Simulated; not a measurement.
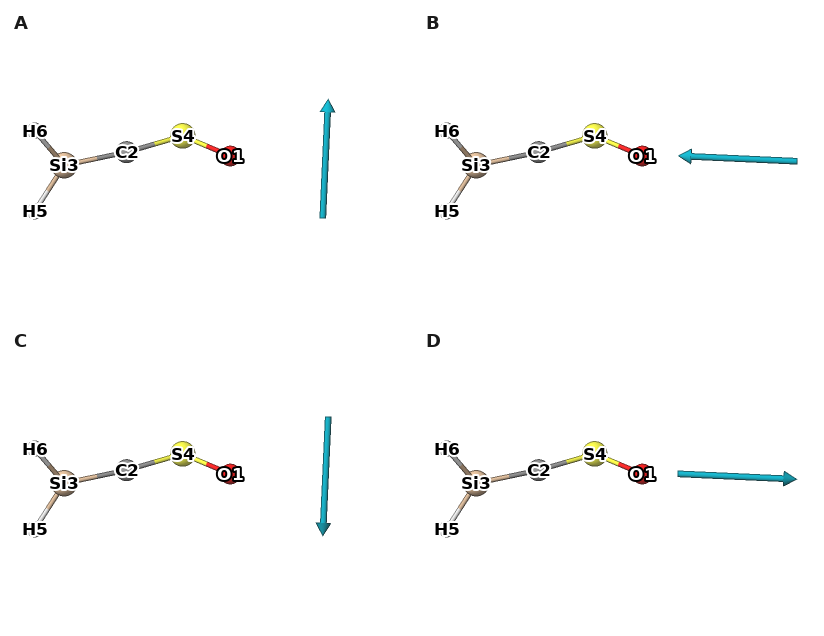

The same molecule four times, each with an arrow. The geometry was computed by an optimisation with PBE-D4/def2-SVP. No frequency run is at hand to confirm it as a minimum. Method: RKS PBE-D4/def2-SVP.

### Which arrow points along the dipole moment, from the negative to the positive end?

B. The dipole moment is 3.99 D; it points from the side of O1 to the side of H5, H6 (the outermost atoms at the two ends).

The run behind this (6 atoms in its input) needed 22 s of wall time on 2 threads of AMD EPYC 7R43. The host was shared, and the program was a development build.
